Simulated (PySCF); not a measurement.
```yaml
atoms:
  - { symbol: C, position_ang: [-1.8464, 1.4949, -0.5022] }
  - { symbol: C, position_ang: [-2.5182, 0.5174, 0.2425] }
  - { symbol: C, position_ang: [-1.9706, -0.0064, 1.4203] }
  - { symbol: Si, position_ang: [-0.7948, -0.4573, -0.4072] }
  - { symbol: C, position_ang: [0.9102, 0.1353, 0.1620] }
  - { symbol: O, position_ang: [1.7515, -0.7859, -0.4861] }
  - { symbol: Si, position_ang: [3.3669, -0.8794, -0.4686] }
  - { symbol: H, position_ang: [-2.2996, 1.8422, -1.4160] }
  - { symbol: H, position_ang: [-1.2831, 2.2429, 0.0333] }
  - { symbol: H, position_ang: [-3.3368, -0.0113, -0.2232] }
  - { symbol: H, position_ang: [-2.5160, -0.7777, 1.9386] }
  - { symbol: H, position_ang: [-1.4140, 0.6593, 2.0612] }
  - { symbol: H, position_ang: [-0.7867, -0.5214, -1.8934] }
  - { symbol: H, position_ang: [-0.8992, -1.9113, -0.1111] }
  - { symbol: H, position_ang: [1.1646, 1.1460, -0.1588] }
  - { symbol: H, position_ang: [1.0714, 0.0766, 1.2389] }
  - { symbol: H, position_ang: [3.9799, 0.3465, -0.9924] }
  - { symbol: H, position_ang: [3.5423, -2.0347, -1.3303] }
  - { symbol: H, position_ang: [3.8786, -1.0757, 0.8926] }
```

Geometry: GFN2-xTB.

Theory: PySCF 2.14.0, PBE0/pcSseg-1, SCF density, gas phase, non-relativistic.

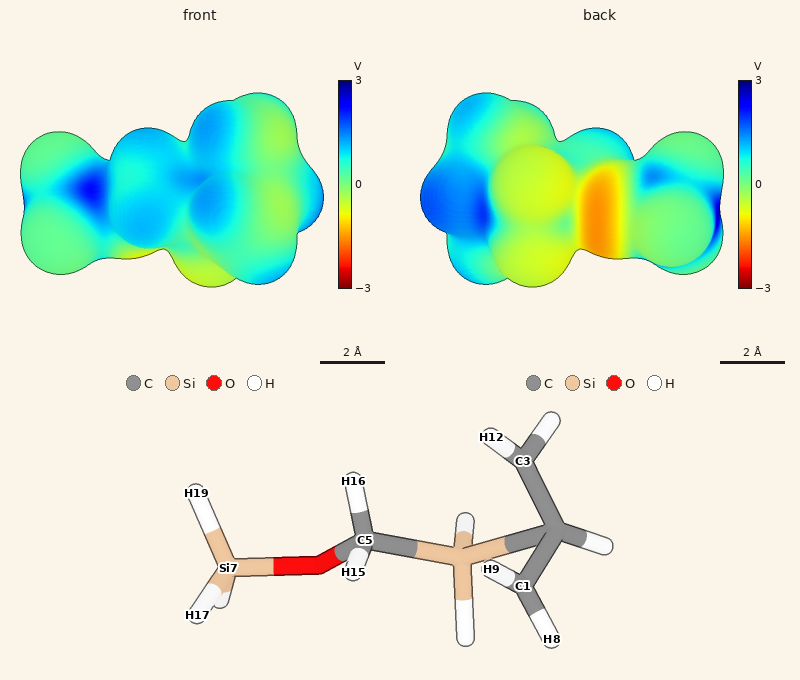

C₄H₁₂OSi₂ (SMILES C=CC[SiH2]CO[SiH3]). The molecular electrostatic potential painted on the density surface at 0.004 e/bohr³, seen from the front and from behind; the colour scale runs from red (negative) to blue (positive). The bare structure is drawn below in the same view.

Question: Describe the electrostatic potential map.

Answer: The most negative region (about −1.5 V, or −35 kcal/mol for a unit charge) lies over O6, the most positive (about +2.3 V, or +53 kcal/mol for a unit charge) over Si7. O6 is a likely acceptor of a hydrogen bond.

Cost: the PBE0/pcSseg-1 NMR shielding run behind this (19 atoms in its input) took 54 s (wall time) on one thread of Intel Xeon Platinum 8259CL, with a peak memory of 0.8 GiB. The host was shared with other jobs, which can slow a run.
